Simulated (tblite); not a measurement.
# Run report: B2NH2F3, geometry relaxation (part 1 of 2)

B2NH2F3, SMILES NB(F)B(F)F, computed with GFN2-xTB geometry optimisation, gas phase (tblite 0.8.0).

It belongs to a series of runs on one base structure; here: H on B replaced by BF2.

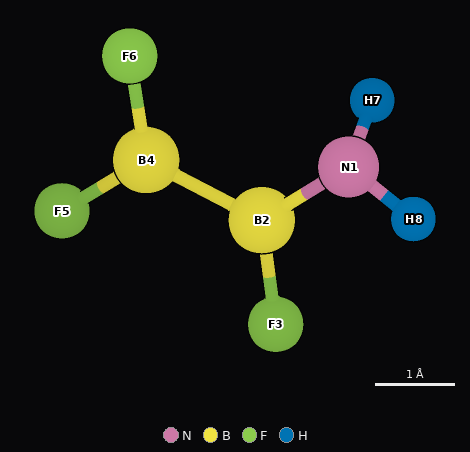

The structure as given in the input (ball-and-stick view, seen at a tilt; atoms are numbered from 1 in the order of the input). Bond lengths as drawn: B–B 1.66 Å, B–F 1.44 to 1.45 Å, B–N 1.52 Å and H–N 1.05 Å.

## Input file
```
{"job": {"kind": "relax", "xc": "GFN2-xTB", "basis": "xTB"}, "charge": 0, "multiplicity": 1}
N     -1.370700    -0.253700     0.364200
B     -0.090200     0.494600     0.048500
F     -0.079100     1.924800    -0.083300
B      1.342200    -0.336600    -0.072600
F      2.570900     0.362600    -0.328000
F      1.354800    -1.779900     0.096500
H     -1.580200    -0.866000    -0.456400
H     -2.138700     0.463600     0.406500
```

The first line tells a small driver script what to run in tblite; the rest is the geometry in Å.

Hardware: 1 CPU thread, shared host.

Launch command:
```bash
OMP_NUM_THREADS=1 python <driver script> task.json out
```

## Log
```
step      E/eV     max force
  0    -563.50132    3.814
  1    -564.20320    2.585
  2    -564.52075    2.855
  3    -564.65224    1.125
  4    -564.76365    0.789
  5    -564.80338    0.903
  6    -564.89392    0.805
  7    -564.94023    0.723
  8    -564.97877    0.433
  9    -564.99265    0.413
 10    -565.00536    0.507
 11    -565.02074    0.375
 12    -565.03319    0.255
 13    -565.03787    0.246
 14    -565.04579    0.324
 15    -565.05095    0.228
 16    -565.05373    0.132
 17    -565.05525    0.128
 18    -565.05797    0.213
 19    -565.06209    0.263
 20    -565.06634    0.187
 21    -565.06897    0.113
 22    -565.06996    0.092
 23    -565.07026    0.043
 24    -565.07045    0.033
 25    -565.07054    0.033
 26    -565.07063    0.031
 27    -565.07073    0.033
 28    -565.07081    0.028
 29    -565.07086    0.022
 30    -565.07090    0.027
 31    -565.07096    0.034
 32    -565.07108    0.049
 33    -565.07125    0.053
 34    -565.07141    0.042
 35    -565.07148    0.020
 36    -565.07151    0.015
 37    -565.07154    0.018
 38    -565.07158    0.020
 39    -565.07162    0.019
 40    -565.07165    0.018
 41    -565.07167    0.016
 42    -565.07169    0.012
 43    -565.07170    0.008
```

## Trajectory as extended XYZ (Å, eV, eV/Å), 44 frames, from step=0 to step=43
```
8
Properties=species:S:1:pos:R:3:forces:R:3 step=0 energy=-563.50132
N    -1.3707   -0.2537    0.3642    0.8170   2.7720  -2.4890
B    -0.0902    0.4946    0.0485   -1.6840   0.9930   0.3880
F    -0.0791    1.9248   -0.0833   -0.4390  -2.7740   0.5510
B     1.3422   -0.3366   -0.0726    2.4080  -1.2920  -0.2520
F     2.5709    0.3626   -0.3280   -2.5620  -2.3100   0.6390
F     1.3548   -1.7799    0.0965    0.6010   3.5100  -0.5210
H    -1.5802   -0.8660   -0.4564    0.1960   0.2010   1.4810
H    -2.1387    0.4636    0.4065    0.6630  -1.0990   0.2030
8
Properties=species:S:1:pos:R:3:forces:R:3 step=1 energy=-564.20320
N    -1.3590   -0.2141    0.3286    0.8080   1.7490  -1.7240
B    -0.1143    0.5088    0.0541   -0.2520   0.0820   0.0630
F    -0.0853    1.8852   -0.0754   -0.4650  -1.5690   0.5160
B     1.3766   -0.3551   -0.0762    0.2270  -0.2630  -0.0530
F     2.5343    0.3296   -0.3188   -1.1560  -1.7030   0.3680
F     1.3634   -1.7298    0.0891    0.8080   2.1220  -0.3870
H    -1.5774   -0.8631   -0.4353    0.1350  -0.1010   1.0410
H    -2.1292    0.4479    0.4094   -0.1050  -0.3180   0.1750
8
Properties=species:S:1:pos:R:3:forces:R:3 step=2 energy=-564.52075
N    -1.3320   -0.1524    0.2686   -0.5300   0.2920  -0.7650
B    -0.1275    0.5146    0.0573    1.4700  -0.9540  -0.3170
F    -0.1007    1.8289   -0.0581   -0.2860   0.8350   0.4050
B     1.3915   -0.3673   -0.0787   -2.4800   1.4090   0.1220
F     2.4910    0.2709   -0.3057    1.4700  -0.1030  -0.1860
F     1.3896   -1.6544    0.0758    0.7800  -1.1800   0.0140
H    -1.5727   -0.8655   -0.3991    0.0810  -0.5450   0.5890
H    -2.1301    0.4347    0.4153   -0.5040   0.2460   0.1390
8
Properties=species:S:1:pos:R:3:forces:R:3 step=3 energy=-564.65224
N    -1.3373   -0.1451    0.2563    0.0040   0.4370  -0.6330
B    -0.1138    0.5056    0.0543    0.6560  -0.3530  -0.2580
F    -0.1045    1.8343   -0.0528   -0.1910   0.3390   0.4370
B     1.3677   -0.3535   -0.0777   -0.9580   0.5890  -0.0030
F     2.5039    0.2666   -0.3069    0.4350  -0.4680   0.0010
F     1.3991   -1.6629    0.0752    0.5750  -0.1570  -0.0790
H    -1.5715   -0.8712   -0.3903   -0.0110  -0.6940   0.4340
H    -2.1345    0.4356    0.4172   -0.5100   0.3090   0.1000
8
Properties=species:S:1:pos:R:3:forces:R:3 step=4 energy=-564.76365
N    -1.3349   -0.1106    0.2140   -0.2980   0.0310  -0.4730
B    -0.0926    0.4930    0.0468   -0.2880   0.4870  -0.2280
F    -0.1160    1.8314   -0.0329    0.0670   0.2810   0.4420
B     1.3331   -0.3327   -0.0782    0.6990  -0.3320  -0.1550
F     2.5115    0.2355   -0.3040   -0.1350  -0.2790   0.0600
F     1.4272   -1.6525    0.0692    0.1290   0.1960  -0.0560
H    -1.5696   -0.8941   -0.3623   -0.0240  -0.6040   0.4730
H    -2.1496    0.4394    0.4227   -0.1500   0.2200  -0.0640
8
Properties=species:S:1:pos:R:3:forces:R:3 step=5 energy=-564.80338
N    -1.3399   -0.0971    0.1896   -0.1950   0.0480  -0.3500
B    -0.0888    0.4956    0.0406   -0.5900   0.4840  -0.2010
F    -0.1194    1.8342   -0.0186    0.1360   0.3280   0.4280
B     1.3296   -0.3297   -0.0806    0.7830  -0.4180  -0.1670
F     2.5131    0.2197   -0.3021   -0.0080  -0.0490   0.0170
F     1.4400   -1.6459    0.0662   -0.0200   0.0260  -0.0140
H    -1.5689   -0.9107   -0.3434   -0.0570  -0.5750   0.4360
H    -2.1567    0.4433    0.4237   -0.0490   0.1550  -0.1490
8
Properties=species:S:1:pos:R:3:forces:R:3 step=6 energy=-564.89392
N    -1.3580   -0.0565    0.1121   -0.4240  -0.6260  -0.2760
B    -0.0944    0.5119    0.0174   -0.6040   0.3830  -0.1550
F    -0.1253    1.8542    0.0337    0.2240   0.2210   0.3490
B     1.3334   -0.3291   -0.0916    0.4200  -0.2820  -0.1630
F     2.5249    0.1783   -0.2978    0.4220   0.5690  -0.1090
F     1.4751   -1.6338    0.0580   -0.3890  -0.5120   0.1050
H    -1.5687   -0.9738   -0.2778    0.0670   0.3570   0.6540
H    -2.1780    0.4582    0.4215    0.2840  -0.1090  -0.4050
8
Properties=species:S:1:pos:R:3:forces:R:3 step=7 energy=-564.94023
N    -1.3725   -0.0576    0.0848    0.0490   0.0430  -0.0100
B    -0.1048    0.5255    0.0062   -0.5160  -0.0120  -0.1200
F    -0.1227    1.8675    0.0567    0.1250   0.0410   0.2890
B     1.3445   -0.3346   -0.0981    0.0330  -0.0600  -0.1360
F     2.5348    0.1743   -0.2982    0.4470   0.5570  -0.1120
F     1.4798   -1.6387    0.0571   -0.3850  -0.4890   0.1000
H    -1.5680   -0.9910   -0.2473   -0.0250   0.1420   0.4430
H    -2.1821    0.4640    0.4142    0.2720  -0.2220  -0.4550
8
Properties=species:S:1:pos:R:3:forces:R:3 step=8 energy=-564.97877
N    -1.3835   -0.0524    0.0568    0.1590  -0.0270   0.0450
B    -0.1232    0.5375   -0.0082    0.0600  -0.1230  -0.0740
F    -0.1189    1.8812    0.0867    0.0120  -0.1940   0.1970
B     1.3553   -0.3401   -0.1076   -0.0230   0.0580  -0.1330
F     2.5519    0.1777   -0.3001    0.0700   0.2910  -0.0410
F     1.4790   -1.6506    0.0575   -0.3270  -0.1200   0.0420
H    -1.5685   -1.0105   -0.2081   -0.0020   0.2600   0.3460
H    -2.1830    0.4666    0.3983    0.0510  -0.1460  -0.3830
8
Properties=species:S:1:pos:R:3:forces:R:3 step=9 energy=-564.99265
N    -1.3841   -0.0554    0.0529    0.2820   0.2850   0.0980
B    -0.1293    0.5400   -0.0136    0.3100  -0.1980  -0.0500
F    -0.1163    1.8818    0.0984   -0.0390  -0.2020   0.1610
B     1.3613   -0.3425   -0.1133   -0.0770   0.0910  -0.1130
F     2.5579    0.1877   -0.3017   -0.1100   0.0690   0.0010
F     1.4693   -1.6577    0.0591   -0.2090   0.1240  -0.0090
H    -1.5687   -1.0087   -0.1912   -0.0440  -0.1350   0.2020
H    -2.1810    0.4643    0.3849   -0.1140  -0.0330  -0.2900
8
Properties=species:S:1:pos:R:3:forces:R:3 step=10 energy=-565.00536
N    -1.3843   -0.0458    0.0327    0.1040  -0.2560   0.0750
B    -0.1313    0.5425   -0.0250    0.4940  -0.1110   0.0210
F    -0.1156    1.8822    0.1248   -0.0280  -0.2330   0.0790
B     1.3659   -0.3429   -0.1235   -0.0750   0.0920  -0.0840
F     2.5655    0.1911   -0.3027   -0.2430  -0.0550   0.0180
F     1.4628   -1.6609    0.0589   -0.1530   0.2800  -0.0470
H    -1.5692   -1.0204   -0.1545    0.0690   0.2000   0.1690
H    -2.1847    0.4636    0.3648   -0.1680   0.0830  -0.2320
8
Properties=species:S:1:pos:R:3:forces:R:3 step=11 energy=-565.02074
N    -1.3775   -0.0453    0.0302    0.0440  -0.1320   0.1140
B    -0.1230    0.5385   -0.0296    0.3560  -0.0960   0.0660
F    -0.1150    1.8734    0.1392    0.0180  -0.1050   0.0460
B     1.3668   -0.3412   -0.1317   -0.0990   0.0950  -0.0430
F     2.5648    0.1992   -0.3038   -0.2410  -0.1530   0.0180
F     1.4488   -1.6592    0.0590   -0.0480   0.3060  -0.0730
H    -1.5687   -1.0171   -0.1322    0.0800  -0.0710   0.0670
H    -2.1872    0.4612    0.3443   -0.1090   0.1550  -0.1940
8
Properties=species:S:1:pos:R:3:forces:R:3 step=12 energy=-565.03319
N    -1.3692   -0.0442    0.0288   -0.0050  -0.1180   0.1280
B    -0.1082    0.5313   -0.0327   -0.0500  -0.0060   0.1220
F    -0.1142    1.8622    0.1553    0.0950   0.0250   0.0110
B     1.3638   -0.3365   -0.1407   -0.0980   0.0720   0.0030
F     2.5599    0.2033   -0.3046   -0.1120  -0.1420  -0.0110
F     1.4347   -1.6511    0.0574    0.0220   0.1710  -0.0760
H    -1.5664   -1.0170   -0.1073    0.1070  -0.1810   0.0000
H    -2.1912    0.4615    0.3193    0.0410   0.1780  -0.1780
8
Properties=species:S:1:pos:R:3:forces:R:3 step=13 energy=-565.03787
N    -1.3661   -0.0461    0.0308   -0.0260  -0.0770   0.1240
B    -0.1037    0.5284   -0.0316   -0.1850   0.0400   0.1320
F    -0.1123    1.8584    0.1611    0.0990   0.0590   0.0010
B     1.3607   -0.3334   -0.1439   -0.0920   0.0560   0.0240
F     2.5564    0.2028   -0.3052   -0.0270  -0.0930  -0.0320
F     1.4296   -1.6457    0.0556    0.0310   0.0630  -0.0670
H    -1.5638   -1.0194   -0.0985    0.1030  -0.1920  -0.0100
H    -2.1917    0.4644    0.3070    0.0980   0.1460  -0.1720
8
Properties=species:S:1:pos:R:3:forces:R:3 step=14 energy=-565.04579
N    -1.3624   -0.0520    0.0365   -0.0400  -0.0130   0.0910
B    -0.1009    0.5254   -0.0272   -0.2830   0.0840   0.1340
F    -0.1065    1.8541    0.1724    0.0540   0.0880  -0.0170
B     1.3541   -0.3270   -0.1492   -0.0620   0.0160   0.0620
F     2.5508    0.2006   -0.3072    0.0890  -0.0020  -0.0660
F     1.4213   -1.6362    0.0511    0.0270  -0.1110  -0.0530
H    -1.5567   -1.0286   -0.0817    0.0830  -0.1170  -0.0090
H    -2.1906    0.4731    0.2809    0.1320   0.0540  -0.1420
8
Properties=species:S:1:pos:R:3:forces:R:3 step=15 energy=-565.05095
N    -1.3614   -0.0584    0.0433   -0.0250   0.0660   0.0500
B    -0.1041    0.5256   -0.0214   -0.1830   0.0660   0.1180
F    -0.1011    1.8540    0.1791   -0.0220   0.0880  -0.0260
B     1.3492   -0.3228   -0.1514   -0.0220  -0.0180   0.0880
F     2.5481    0.1988   -0.3098    0.1010   0.0360  -0.0790
F     1.4161   -1.6317    0.0468    0.0160  -0.1660  -0.0510
H    -1.5501   -1.0373   -0.0719    0.0510  -0.0460   0.0030
H    -2.1876    0.4811    0.2607    0.0830  -0.0250  -0.1030
8
Properties=species:S:1:pos:R:3:forces:R:3 step=16 energy=-565.05373
N    -1.3622   -0.0621    0.0487    0.0250   0.0600   0.0080
B    -0.1091    0.5277   -0.0158   -0.0140   0.0290   0.0990
F    -0.0985    1.8566    0.1813   -0.0800   0.0620  -0.0270
B     1.3471   -0.3214   -0.1505    0.0150  -0.0390   0.0980
F     2.5480    0.1981   -0.3126    0.0400   0.0210  -0.0720
F     1.4142   -1.6322    0.0435    0.0080  -0.1190  -0.0570
H    -1.5456   -1.0429   -0.0681    0.0300   0.0260   0.0190
H    -2.1847    0.4856    0.2490   -0.0240  -0.0410  -0.0670
8
Properties=species:S:1:pos:R:3:forces:R:3 step=17 energy=-565.05525
N    -1.3620   -0.0635    0.0525    0.0260   0.0590  -0.0120
B    -0.1116    0.5292   -0.0109    0.0950   0.0150   0.0850
F    -0.0988    1.8591    0.1806   -0.1010   0.0430  -0.0240
B     1.3467   -0.3217   -0.1478    0.0400  -0.0460   0.0950
F     2.5481    0.1983   -0.3153   -0.0150  -0.0090  -0.0600
F     1.4134   -1.6346    0.0410    0.0080  -0.0600  -0.0630
H    -1.5430   -1.0445   -0.0676    0.0200   0.0410   0.0290
H    -2.1837    0.4871    0.2430   -0.0740  -0.0430  -0.0510
8
Properties=species:S:1:pos:R:3:forces:R:3 step=18 energy=-565.05797
N    -1.3610   -0.0642    0.0582    0.0260   0.0080  -0.0420
B    -0.1134    0.5320   -0.0007    0.2010   0.0020   0.0700
F    -0.1014    1.8639    0.1800   -0.1100   0.0100  -0.0210
B     1.3467   -0.3230   -0.1415    0.0690  -0.0470   0.0820
F     2.5479    0.1981   -0.3213   -0.0860  -0.0590  -0.0380
F     1.4119   -1.6395    0.0349    0.0130   0.0320  -0.0670
H    -1.5378   -1.0468   -0.0645    0.0160   0.0940   0.0460
H    -2.1838    0.4887    0.2303   -0.1290  -0.0390  -0.0310
8
Properties=species:S:1:pos:R:3:forces:R:3 step=19 energy=-565.06209
N    -1.3578   -0.0642    0.0670   -0.0200  -0.0100  -0.0690
B    -0.1128    0.5361    0.0182    0.2580  -0.0050   0.0490
F    -0.1079    1.8711    0.1792   -0.0920  -0.0280  -0.0130
B     1.3470   -0.3254   -0.1295    0.0910  -0.0370   0.0550
F     2.5460    0.1968   -0.3321   -0.1430  -0.1130  -0.0060
F     1.4091   -1.6468    0.0233    0.0190   0.1300  -0.0620
H    -1.5284   -1.0484   -0.0573    0.0100   0.1240   0.0610
H    -2.1861    0.4902    0.2067   -0.1230  -0.0610  -0.0130
8
Properties=species:S:1:pos:R:3:forces:R:3 step=20 energy=-565.06634
N    -1.3541   -0.0614    0.0729   -0.0250  -0.0760  -0.0870
B    -0.1084    0.5406    0.0404    0.1720  -0.0060   0.0310
F    -0.1175    1.8782    0.1807   -0.0340  -0.0530  -0.0070
B     1.3481   -0.3284   -0.1154    0.0770  -0.0090   0.0210
F     2.5426    0.1931   -0.3452   -0.1350  -0.1290   0.0170
F     1.4062   -1.6534    0.0084    0.0150   0.1730  -0.0430
H    -1.5172   -1.0490   -0.0434    0.0110   0.1660   0.0630
H    -2.1906    0.4898    0.1769   -0.0810  -0.0650   0.0040
8
Properties=species:S:1:pos:R:3:forces:R:3 step=21 energy=-565.06897
N    -1.3512   -0.0585    0.0732   -0.0310  -0.0660  -0.0720
B    -0.1033    0.5422    0.0535    0.0440   0.0020   0.0180
F    -0.1240    1.8803    0.1830    0.0220  -0.0270  -0.0010
B     1.3489   -0.3296   -0.1072    0.0190   0.0260   0.0090
F     2.5393    0.1889   -0.3526   -0.0480  -0.0850   0.0120
F     1.4044   -1.6545   -0.0011    0.0050   0.1030  -0.0210
H    -1.5106   -1.0467   -0.0318    0.0090   0.1030   0.0450
H    -2.1944    0.4874    0.1584   -0.0200  -0.0560   0.0110
8
Properties=species:S:1:pos:R:3:forces:R:3 step=22 energy=-565.06996
N    -1.3507   -0.0564    0.0680   -0.0010  -0.0810  -0.0430
B    -0.1010    0.5424    0.0556   -0.0350   0.0060   0.0160
F    -0.1256    1.8795    0.1864    0.0450   0.0060  -0.0040
B     1.3491   -0.3290   -0.1061   -0.0270   0.0440   0.0120
F     2.5384    0.1855   -0.3539    0.0310  -0.0270  -0.0040
F     1.4044   -1.6523   -0.0038   -0.0090   0.0130  -0.0080
H    -1.5090   -1.0454   -0.0238    0.0110   0.0640   0.0210
H    -2.1964    0.4851    0.1530   -0.0140  -0.0250   0.0110
8
Properties=species:S:1:pos:R:3:forces:R:3 step=23 energy=-565.07026
N    -1.3504   -0.0566    0.0653   -0.0300  -0.0090  -0.0200
B    -0.1009    0.5424    0.0562   -0.0340   0.0130   0.0130
F    -0.1250    1.8792    0.1882    0.0390   0.0140  -0.0060
B     1.3485   -0.3279   -0.1060   -0.0180   0.0300   0.0120
F     2.5386    0.1838   -0.3543    0.0420  -0.0030  -0.0080
F     1.4042   -1.6509   -0.0048   -0.0200  -0.0100  -0.0040
H    -1.5084   -1.0447   -0.0202    0.0050   0.0020   0.0070
H    -2.1974    0.4842    0.1511    0.0160  -0.0370   0.0060
```

Timing: the GFN2-xTB geometry optimisation behind this (8 atoms in its input) took 0.11 s of wall time on one thread of Arm Neoverse V2, with a peak memory of 0.18 GiB. The machine was shared with other jobs, which can slow a run.
